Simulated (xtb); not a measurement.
# GaP2H5 (SMILES P[PH][GaH2]) at GFN2-xTB

We compute an optimisation with harmonic vibrations of GaP2H5. 

The results are computed with xtb 6.7.1.

5 further runs of the same task are left out: 5 set aside as unsound or not needed.

**1. The molecule**

GaP2H5: 8 atoms, total charge 0, spin state singlet. As SMILES, `P[PH][GaH2]`. Geometry: a GFN2-xTB relaxation, a rough one for these elements and not checked as a minimum. This is one conformer, not always the lowest. The run starts from this shape.

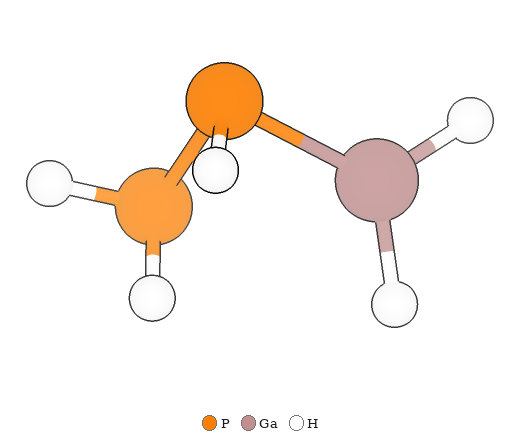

The structure, seen from a chosen angle (phosphorus orange, gallium pink, hydrogen white).

**2. An optimisation with harmonic vibrations at GFN2-xTB**

mol.xyz reads:

```xyz
8

P     -0.697550     0.438900    -1.264340
P      0.678980     1.258050     0.249650
Ga     1.029210    -1.051360     0.561730
H     -1.783700     0.190500    -0.425000
H     -1.220040     1.660560    -1.676190
H     -0.269160     1.381350     1.274650
H      2.411080    -1.808560     0.379480
H     -0.148810    -2.069440     0.900010
```

Run with:

```console
$ xtb --ohess vtight --gfn 2 -P 1 -- mol.xyz > mol.out
```

Log:

```text
* xtb version 6.7.1
[...]
          :  # basis functions                  35          :
[...]
          :  # electrons                        18          :
[...]
          :  Hamiltonian                  GFN2-xTB          :
[...]
          :  net charge                          0          :
          :  unpaired electrons                  0          :
[...]
   *** convergence criteria satisfied after 12 iterations ***
[...]
   *** GEOMETRY OPTIMIZATION CONVERGED AFTER 157 ITERATIONS ***
[...]
   *** convergence criteria satisfied after 3 iterations ***
[...]
         ::                     SUMMARY                     ::
         :::::::::::::::::::::::::::::::::::::::::::::::::::::
         :: total energy              -8.765927210916 Eh    ::
         :: gradient norm              0.000039940411 Eh/a0 ::
         :: HOMO-LUMO gap              3.901288253579 eV    ::
         ::.................................................::
         :: SCC energy                -8.808153207601 Eh    ::
         :: -> isotropic ES            0.011832259724 Eh    ::
         :: -> anisotropic ES          0.001414238286 Eh    ::
         :: -> anisotropic XC          0.002653912813 Eh    ::
         :: -> dispersion             -0.005762894826 Eh    ::
         :: repulsion energy           0.042225996685 Eh    ::
         :: add. restraining           0.000000000000 Eh    ::
         :: total charge              -0.000000000000 e     ::
         :::::::::::::::::::::::::::::::::::::::::::::::::::::
[...]
         9        2.0000           -0.3880567             -10.5596 (HOMO)
        10                         -0.2446870              -6.6583 (LUMO)
[...]
     #   Z          covCN         q      C6AA      α(0)
     1  15 P        3.274    -0.037   161.894    22.856
     2  15 P        2.865    -0.095   164.670    23.060
     3  31 Ga       3.035     0.141   215.163    32.895
     4   1 H        0.977     0.067     2.116     2.273
     5   1 H        0.977     0.051     2.301     2.370
     6   1 H        0.976     0.060     2.191     2.313
     7   1 H        0.890    -0.090     5.253     3.587
     8   1 H        0.891    -0.095     5.411     3.640
[...]
     #   Z sym  total        # sym  WBO       # sym  WBO       # sym  WBO
 ---------------------------------------------------------------------------
     1  15 P    3.330 --     2 P    1.198     4 H    0.947     5 H    0.940
                             3 Ga   0.200
     2  15 P    3.368 --     1 P    1.198     3 Ga   0.960     6 H    0.901
                             8 H    0.132     7 H    0.124
     3  31 Ga   2.795 --     2 P    0.960     7 H    0.768     8 H    0.764
                             1 P    0.200
     4   1 H    0.992 --     1 P    0.947
     5   1 H    0.997 --     1 P    0.940
     6   1 H    0.996 --     2 P    0.901
     7   1 H    0.988 --     3 Ga   0.768     2 P    0.124
     8   1 H    0.991 --     3 Ga   0.764     2 P    0.132
 ---------------------------------------------------------------------------
[...]
molecular dipole:
                 x           y           z       tot (Debye)
 q only:       -0.376       0.521      -0.322
   full:       -0.249       0.368      -0.292       1.351
molecular quadrupole (traceless):
[...]
 projected vibrational frequencies (cm⁻¹)
eigval :       -0.00    -0.00     0.00     0.00     0.00     0.00
eigval :       76.76   103.12   163.32   312.38   336.93   391.38
eigval :      481.73   584.32   624.38   699.66   766.54   868.71
eigval :     1104.71  1466.00  1527.54  2130.90  2208.50  2292.98
 reduced masses (amu)
   1: 45.97   2: 57.57   3: 49.85   4: 32.61   5: 38.73   6: 36.18   7:  8.15   8: 32.37
   9:  3.37  10: 34.87  11: 10.86  12:  4.48  13: 29.83  14:  3.20  15:  1.96  16:  2.22
  17:  2.96  18:  3.42  19:  1.95  20:  1.62  21:  2.18  22:  1.91  23:  1.88  24:  1.99
[...]
         ::                  THERMODYNAMIC                  ::
         :::::::::::::::::::::::::::::::::::::::::::::::::::::
         :: total free energy          -8.760869491528 Eh   ::
         ::.................................................::
         :: total energy               -8.765927210916 Eh   ::
         :: zero point energy           0.036769242773 Eh   ::
         :: G(RRHO) w/o ZPVE           -0.031711523385 Eh   ::
         :: G(RRHO) contrib.            0.005057719388 Eh   ::
         :::::::::::::::::::::::::::::::::::::::::::::::::::::
[...]
          | TOTAL ENERGY               -8.765927210916 Eh   |
          | TOTAL ENTHALPY             -8.721301825174 Eh   |
          | TOTAL FREE ENERGY          -8.760869491528 Eh   |
          | GRADIENT NORM               0.000039940274 Eh/α |
[...]
```

Standard error:

```text
normal termination of xtb
```

It also wrote xtbopt.xyz:

```text
8
 energy: -8.765927210916 gnorm: 0.000039940411 xtb: 6.7.1
P           -1.19095456955281        1.01002985892233       -0.01589177274384
P            0.49563908176864        0.32481989147436       -1.20864539474452
Ga           0.92673423764192       -1.09070947394564        0.63340410948820
H           -1.74069347341153        1.82973256840747       -0.99898249767383
H           -1.99741742994343       -0.07314074719203       -0.38712730259083
H            1.38122138473276        1.27831348115957       -0.67583566088588
H            2.26734227398638       -1.92841803446207        0.86604878532359
H           -0.14186150525664       -1.35062754443315        1.78701973379251
```

Wall time 1.3 s (1 thread of Intel Xeon Platinum 8375C at 2.90GHz (Ice Lake), shared host).

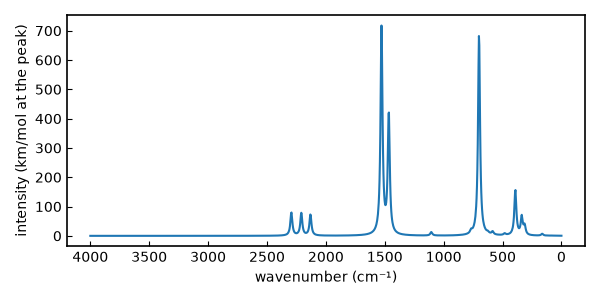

Harmonic infrared spectrum, unscaled, lines broadened by 10 cm⁻¹.

**3. Summary of results**

At GFN2-xTB:

| quantity | value |
| --- | --- |
| total energy at the end | -8.76593 Eh |
| dipole moment | 1.35 D |
| HOMO energy | -10.56 eV |
| LUMO energy | -6.66 eV |
| HOMO–LUMO gap | 3.90 eV |
| dispersion energy | -15.13 kJ/mol |
| mean polarisability (D4 model) | 93.0 bohr³ |
| lowest harmonic wavenumber | 77 cm⁻¹ |
| highest harmonic wavenumber | 2293 cm⁻¹ |
| zero-point energy | 96.5 kJ/mol |

At the final geometry: Bond lengths: P1–P2 2.176 Å, P2–Ga3 2.363 Å, P1–H4 1.393 Å, P1–H5 1.401 Å, P2–H6 1.406 Å, Ga3–H7 1.598 Å, Ga3–H8 1.594 Å. Angles: P1–P2–Ga3 84.4°, P1–P2–H6 93.8°, Ga3–P2–H6 89.8°, P2–P1–H4 96.0°, P2–P1–H5 93.3°, P2–Ga3–H7 125.5°, P2–Ga3–H8 122.7°, H4–P1–H5 92.3°, H7–Ga3–H8 111.8°. All 18 modes are real, so the shape is a minimum at this level. Mulliken charges run from -0.10 on P2 to +0.14 on Ga3.
